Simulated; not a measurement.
Input file:

```
crystal:
  periodic: [false, false, false]
  atoms:
    - { symbol: Si, position_ang: [0.0, 0.0, 0.0] }
    - { symbol: "N", position_ang: [1.1383, 0.0, 1.6687] }
    - { symbol: H, position_ang: [0.2613, -0.2713, 2.1987] }
    - { symbol: H, position_ang: [2.0153, 0.2713, 2.1987] }
    - { symbol: H, position_ang: [1.6341, 0.0, 0.2923] }
    - { symbol: H, position_ang: [-0.6877, 1.1914, -0.4862] }
    - { symbol: Cl, position_ang: [-1.0032, -1.7381, -0.7093] }
basis:
  gaussian: { orbitals: def2-SVP }
hamiltonian:
  xc: pbe0
  dispersion: d4
relax:
  f_tol: 0.15
  max_steps: 25
  restrain:
    - { distance: [1, 4], at: 1.06, k: 30.0 }
    - { distance: [0, 1], at: 3.02, k: 30.0 }
    - { distance: [0, 4], at: 2.66, k: 30.0 }
output:
  orbitals: {}
```

Command:

```sh
dft run input.yaml --threads 1 --pin off --max-ram 2048MiB --backend cpu --events-out ev --progress --plain --runs-dir out
```

The fields are those of the run's last geometry, not of the input's.

Not at a stationary point (largest force 1.4 eV/Å).

Level of theory: RKS PBE0-D4/def2-SVP.

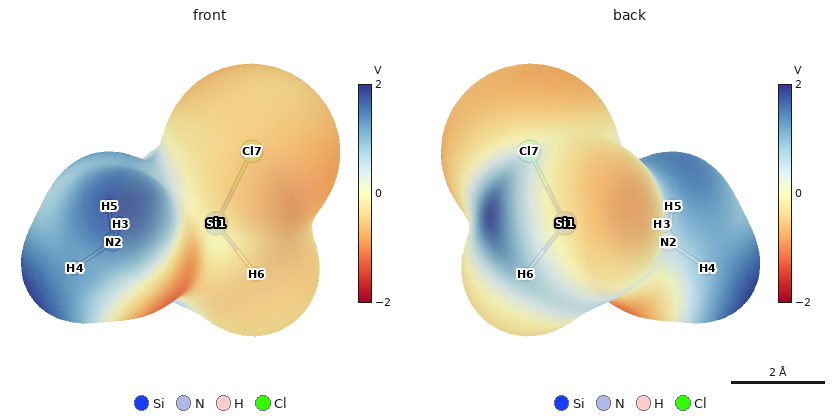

ClHSi···NH$_{3}$. The electrostatic potential painted on the density surface at 0.002 e/bohr³, seen from the front and from behind; red is negative and blue positive.

Which sites attract a positive test charge, and which a negative one?

A positive charge is drawn to the negative regions and a negative charge to the positive ones. The most negative region (about −1.1 V) lies over N2, the most positive (about +1.9 V) over Si1 and H4. N2 is a likely acceptor of a hydrogen bond.

The PBE0-D4/def2-SVP relaxation behind this (7 atoms in its input) took 24 s of wall time on one thread of Arm Neoverse V2, with a peak memory of 0.14 GiB. The host was shared, and the program was a development build.
